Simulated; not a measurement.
Consider linear Ge chain.

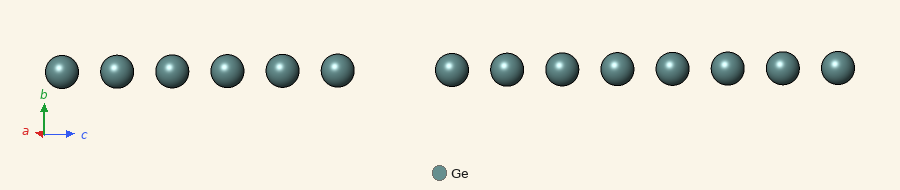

The structure (germanium teal). Some periodic images of atoms are drawn too.

The cell holds 13 atoms: 13 Ge. Its edges and angles: a = 7.500 Å, b = 7.500 Å, c = 32.814 Å, α = 90.0°, β = 90.0°, γ = 90.0°. Vacuum lies along a and b. The structure's axis is c.

```
Ge
1.0
     7.50000    0.00000    0.00000
     0.00000    7.50000    0.00000
     0.00000    0.00000   32.81372
Ge
13
Direct
  0.50000 0.50000 0.00000
  0.50000 0.50000 0.07106
  0.50000 0.50000 0.14212
  0.50000 0.50000 0.21319
  0.50000 0.50000 0.28425
  0.50000 0.50000 0.35531
  0.50000 0.50000 0.50256
  0.50000 0.50000 0.57363
  0.50000 0.50000 0.64469
  0.50000 0.50000 0.71575
  0.50000 0.50000 0.78681
  0.50000 0.50000 0.85788
  0.50000 0.50000 0.92894
```

Computed with an electronic-structure code: DFT PBEsol, plane waves, PAW; transmission of a junction in a chain. Settings: stretch of the bond 2.5 Å, cutoff 420 eV, 1×1×4 k-mesh, Fermi-Dirac occupations, smearing width 0.05 eV. The program calls the step of the lead's Hamiltonian too large. The largest term of its error estimate for the conductance is 8 %.

Question: Predict the transmission against energy.

Each channel passes at most one electron wave, so a value between whole numbers means that at least one channel is partly reflected. The transmission at the Fermi level comes to 0.0546.

Table of transmission, one spin by energy, zero at the Fermi level:

| energy (eV) | transmission, one spin |
| --- | --- |
| -2.0000 | 0.0104 |
| -1.7550 | 0.0121 |
| -1.5100 | 0.0139 |
| -1.2650 | 0.0159 |
| -0.9850 | 0.0192 |
| -0.7400 | 0.0246 |
| -0.4950 | 0.0294 |
| -0.2500 | 0.0409 |
| -0.0050 | 0.0546 |
| 0.2400 | 0.0543 |
| 0.4850 | 0.0565 |
| 0.7650 | 0.0637 |
| 1.0100 | 0.0714 |
| 1.2550 | 0.0794 |
| 1.5000 | 0.0891 |
| 1.7450 | 0.102 |

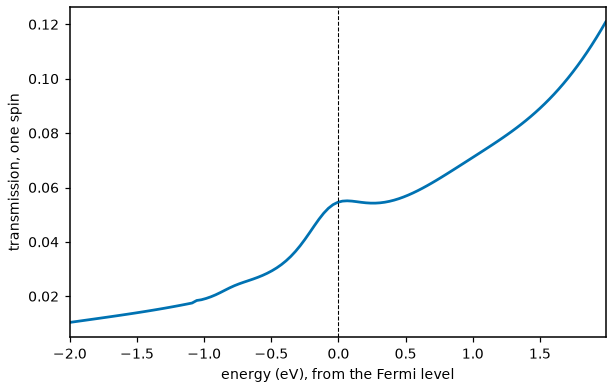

Transmission, one spin against energy.

Cost of the run (SCF, transmission and DOS, PBEsol, Ge, 13 atoms, k-mesh 1×1×4, cutoff 420 eV): 43 s of wall time on 4 threads of Arm Neoverse V1, shared host.

[Logs are printed without paths, hosts, clocks, repeated set-up lines and the standing remarks that a program may print on its own settings, such as how far it seeks lower states.]

[Hosts, paths, dates, database ids (printed as entryN), source tags and the programs' standing remarks are cut or masked in the printed files.]
